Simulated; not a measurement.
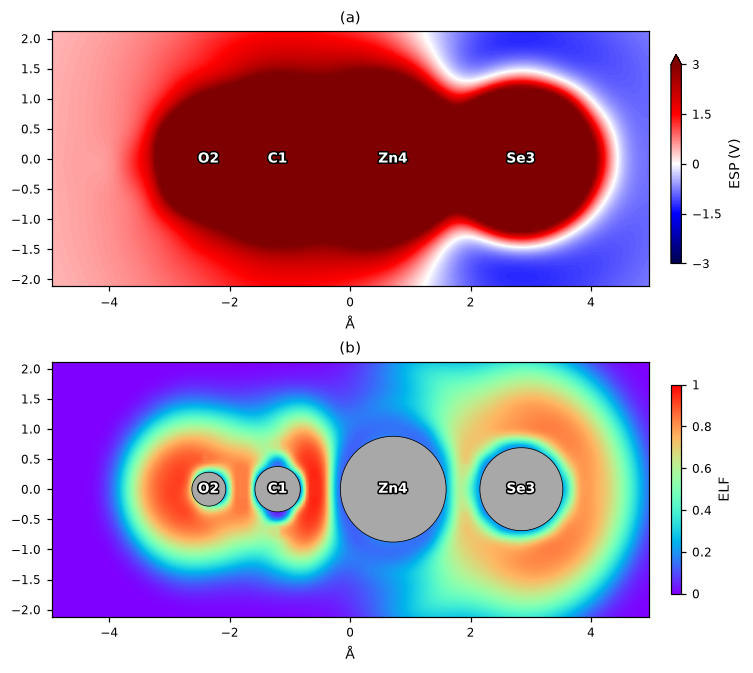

Figure 1: COSeZn. (a) electrostatic potential; (b) electron localisation function on a plane that holds the molecular axis. Grey discs cover the atomic cores in the ELF map.

Geometry: r2SCAN-D4/def2-SVP.

Level of theory: isolated molecule in a Gaussian basis; Kohn-Sham density functional theory, functional PBE0.

What do the fields say about this system?

The section cuts through C, O, Se and Zn sites.
C–O (1.14 Å): the ELF peaks at about 0.85 between the atoms (a short, multiple covalent bond).
C–Zn (1.92 Å): the ELF peaks at about 0.95 in the valence shell of C, 0.6 Å from its nucleus, and is about 0.25 at the midpoint.
Zn–Se (2.13 Å): the ELF reaches about 0.60 near the midpoint.
The ELF also peaks beside Se3 and O2, away from the bonds: lone-pair regions.
Outside the dense part of the molecule the potential is most negative (−1.3 V) near Se3.

The run behind this (4 atoms in its input) needed 7.8 s on 2 threads of Arm Neoverse V2. The command was `dft run input.yaml --threads 2 --pin off --max-ram 4350MiB --events-out events.jsonl --progress --plain --runs-dir runs`. The host was shared with other jobs. The program was a development build.
